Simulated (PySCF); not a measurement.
**CH2N (SMILES C=[N]) at 6 levels**

Aim: a comparison of 6 runs (U-revPBE/def2-TZVPP, U-wB97M-V/def2-TZVPP, UBLYP/def2-TZVPP, UCAM-B3LYP/def2-TZVPP, UM06-L/def2-TZVPP, UTPSS/def2-TZVPP) of CH2N. Input form: a Python script.

The results are computed with PySCF 2.14.0.

2 further runs of the same task are left out: 1 that didn't finish, 1 set aside as unsound or not needed. Runs told in other sessions of the task aren't counted.

## Step 1: The system as given

The species is CH2N (4 atoms), meant as a doublet with charge 0. SMILES: `C=[N]`. Geometry: relaxed at GFN2-xTB.

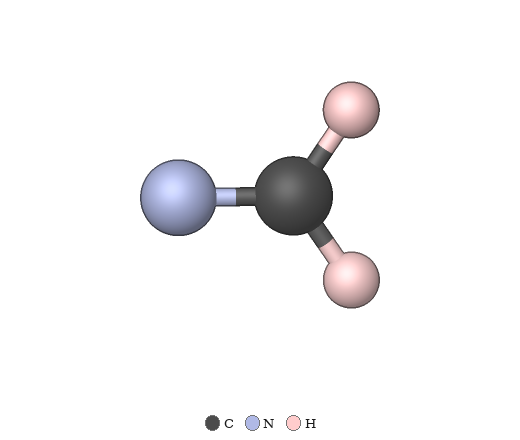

Viewed from a chosen angle; carbon dark grey, nitrogen light blue, hydrogen pink.

## Step 2: The energy at U-revPBE/def2-TZVPP (run 1)

File calc.py:

```python
from pyscf import gto, dft

system = gto.Mole()
system.atom = 'C 0.002710 0.001910 -0.000060; N 0.728320 0.589110 0.775720; H -0.865040 0.458820 -0.492030; H 0.134020 -1.049840 -0.283630'
system.spin = 1
system.verbose = 3
system.max_memory = 1860
system.basis = 'def2-tzvpp'
system.build()

ks = dft.UKS(system, xc='revpbe')
ks.conv_tol = 1e-10
ks.grids.level = 5
ks.kernel()
if not ks.converged:
    ks = ks.newton().run(ks.mo_coeff, ks.mo_occ)

e_tot = ks.e_tot
print(f'total energy: {e_tot:.8f} hartree')
```

Run with:

```console
$ OMP_NUM_THREADS=1 python calc.py
```

Standard output:

```text
WARN: HOMO -0.220715788689159 >= LUMO -0.220715788689155

converged SCF energy = -93.9938115490509  <S^2> = 0.75672802  2S+1 = 2.0067167
total energy: -93.99381155 hartree
```

It took 14 s on 1 thread of Arm Neoverse V1, shared host; peak memory 0.43 GiB.

## Step 3: A single-point energy at U-wB97M-V/def2-TZVPP (run 2)

File run.py:

```python
from pyscf import gto, dft

molecule = gto.M(
    atom=[
    ('C', (0.002710, 0.001910, -0.000060)),
    ('N', (0.728320, 0.589110, 0.775720)),
    ('H', (-0.865040, 0.458820, -0.492030)),
    ('H', (0.134020, -1.049840, -0.283630)),
],
    basis='def2-tzvpp',
    spin=1,
    charge=0,
    verbose=3,
    max_memory=1860,
)

myscf = dft.UKS(molecule, xc='wb97m-v')
myscf.conv_tol = 1e-10
myscf.grids.level = 5
myscf.nlcgrids.level = 1
myscf.kernel()
if not myscf.converged:
    myscf = myscf.newton().run(myscf.mo_coeff, myscf.mo_occ)

e_tot = myscf.e_tot
print('E = %.10f Eh' % e_tot)
```

Run with:

```console
$ OMP_NUM_THREADS=1 python run.py
```

Standard output:

```text
converged SCF energy = -93.9772300795289  <S^2> = 0.76018294  2S+1 = 2.0101571
E = -93.9772300795 Eh
```

Wall time 56 s (1 thread of Arm Neoverse V1, shared host); peak memory 0.49 GiB.

Runs 3 to 5 aren't shown in full; the table further down has their settings and results.

## Step 4: A single-point energy at UTPSS/def2-TZVPP (run 6)

File job.py:

```python
from pyscf import gto, dft

mol = gto.Mole()
mol.atom = '''
C        0.002710       0.001910      -0.000060
N        0.728320       0.589110       0.775720
H       -0.865040       0.458820      -0.492030
H        0.134020      -1.049840      -0.283630
'''
mol.charge = 0
mol.basis = 'def2-tzvpp'
mol.spin = 1
mol.verbose = 3
mol.max_memory = 1860
mol.build()

ks = dft.UKS(mol)
ks.xc = 'tpss'
ks.grids.level = 5
ks.conv_tol = 1e-10
ks.kernel()
if not ks.converged:
    ks = ks.newton().run(ks.mo_coeff, ks.mo_occ)

etot = ks.e_tot
print(f'total energy: {etot:.8f} hartree')
```

Run with:

```console
$ OMP_NUM_THREADS=1 python job.py
```

Standard output:

```text
WARN: HOMO -0.22488127212214 >= LUMO -0.224881272122143

converged SCF energy = -94.035004929819  <S^2> = 0.75871394  2S+1 = 2.008695
total energy: -94.03500493 hartree
```

Run time: 38 s. Hardware: 1 thread of Arm Neoverse V1, shared host; peak memory 0.49 GiB.

## Step 5: The series

| run | level | nlc grid | energy (Eh) | dipole moment (D) | HOMO energy (eV) | LUMO energy (eV) | wall time |
| --- | --- | --- | --- | --- | --- | --- | --- |
| 1 | U-revPBE/def2-TZVPP | – | -93.993812 | 2.44 | -6.02 | -3.75 | 14 s |
| 2 | U-wB97M-V/def2-TZVPP | 1 | -93.977230 | 2.51 | -9.79 | -0.29 | 56 s |
| 3 | UBLYP/def2-TZVPP | – | -93.992017 | 2.48 | -5.94 | -3.85 | 14 s |
| 4 | UCAM-B3LYP/def2-TZVPP | – | -93.971466 | 2.57 | -9.12 | -1.25 | 22 s |
| 5 | UM06-L/def2-TZVPP | – | -94.004356 | 2.44 | -6.30 | -3.31 | 35 s |
| 6 | UTPSS/def2-TZVPP | – | -94.035005 | 2.46 | -6.27 | -3.55 | 38 s |

## Step 6: Results

```
                                 quantity         value
                      run 6: total energy  -94.03500 Eh
                     run 6: dipole moment        2.46 D
run 6: HOMO energy (highest over α and β)      -6.27 eV
 run 6: LUMO energy (lowest over α and β)      -3.55 eV
                              run 6: ⟨S²⟩         0.759
```

**Reading.** The dipole moment (its size) runs from 2.44 D (UM06-L/def2-TZVPP) to 2.57 D (UCAM-B3LYP/def2-TZVPP). Totals of different functionals can't be ranked against each other. All runs together took 3 min, the longest 56 s.
